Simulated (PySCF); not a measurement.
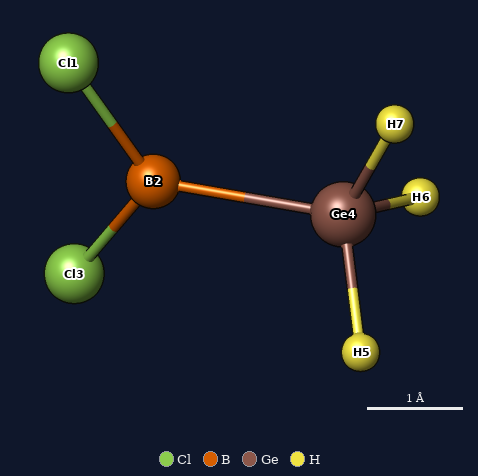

The structure (ball-and-stick view, seen at a tilt; atoms are numbered from 1 in the order of the input). Sticks mark near contacts. Bond lengths as drawn: B–Cl 1.74 Å, B–Ge 2.07 Å and Ge–H 1.54 Å.

# Run report: GeBH3Cl2, single-point calculation

- system: GeBH3Cl2, multiplicity 3, SMILES Cl[B](Cl)[GeH3]
- method: revPBE/cc-pVDZ, UKS (PySCF 2.14.0)

The geometry is that of the parent species in another charge or spin state. The geometry comes from this level: PBE0-D4/def2-TZVP.

Input (run.py):
```python
from pyscf import gto, dft

mol = gto.M(
    atom='start.xyz',
    max_memory=1860,
    charge=0,
    spin=2,
    basis='cc-pvdz',
    verbose=3,
)

ks = dft.UKS(mol)
ks.xc = 'revpbe'
ks.grids.level = 5
ks.conv_tol = 1e-10
ks.kernel()
if not ks.converged:
    ks = ks.newton().run(ks.mo_coeff, ks.mo_occ)

e_tot = ks.e_tot
print('E(%s) = %.9f' % ('REVPBE', e_tot))
```

File start.xyz:
```
7
BCl2GeH3
Cl     1.749500    -1.428200     1.208700
B      0.206400    -1.021900     0.511500
Cl    -1.082400    -2.191800     0.604700
Ge    -0.123100     0.798500    -0.412200
H     -0.556200     0.560600    -1.868300
H     -1.266100     1.534300     0.306700
H      1.133300     1.680500    -0.396700
```

Command:
```bash
OMP_NUM_THREADS=1 python run.py
```

The program's output:
```
WARN: HOMO -0.122768853492876 >= LUMO -0.290503778934784

WARN: HOMO -0.0935613556953026 >= LUMO -0.23686732312763

WARN: HOMO -0.106256956513598 >= LUMO -0.239800537875776

WARN: HOMO -0.113263992587568 >= LUMO -0.245375291033997

WARN: HOMO -0.110711798736919 >= LUMO -0.244445636835059

WARN: HOMO -0.110969097248616 >= LUMO -0.244439441032469

WARN: HOMO -0.111982061053903 >= LUMO -0.244772512561562

WARN: HOMO -0.111712397812871 >= LUMO -0.244417685770384

WARN: HOMO -0.11175082389377 >= LUMO -0.244440922769539

WARN: HOMO -0.111752219257772 >= LUMO -0.244435819511481

WARN: HOMO -0.111752932462582 >= LUMO -0.244436729326543

WARN: HOMO -0.111752591844344 >= LUMO -0.244436592438511

WARN: HOMO -0.111752781344654 >= LUMO -0.244436710991145

converged SCF energy = -3023.61937609514  <S^2> = 2.0039333  2S+1 = 3.002621
E(REVPBE) = -3023.619376095
```

Results in brief:

```csv
quantity,value
outcome,converged
total energy,−3023.619376 hartree
basis functions,92
⟨S²⟩,2.004
dipole moment,1.54 D
hardware,"1 thread of Arm Neoverse V1, 112 GiB of memory available, shared host"
wall time,45 s
peak memory,0.51 GiB
```
